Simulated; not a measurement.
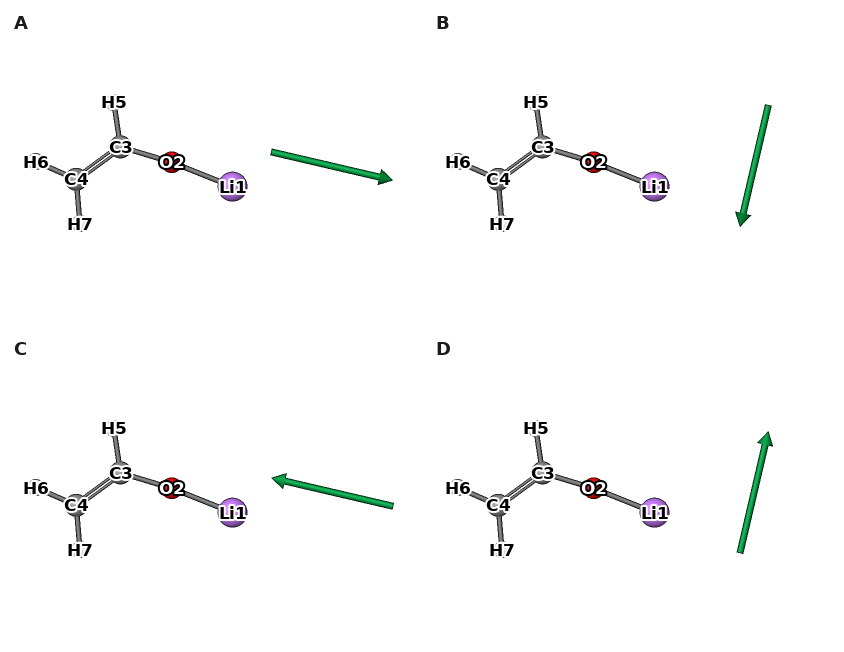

The same molecule four times, each with an arrow. The geometry was computed by an optimisation with PBE0-D4/def2-TZVP. No frequency run is at hand to confirm it as a minimum. Level of theory: RKS PBE0-D4/def2-TZVP.

Which arrow points along the dipole moment, from the negative to the positive end?

Answer. A. The dipole moment is 6.90 D; it points from the side of H6 to the side of Li1 (the outermost atoms at the two ends).

The PBE0-D4/def2-TZVP relaxation behind this (7 atoms in its input) took 14 s of wall time on 2 threads of Arm Neoverse V2. The host was shared with other jobs. The program was a development build.
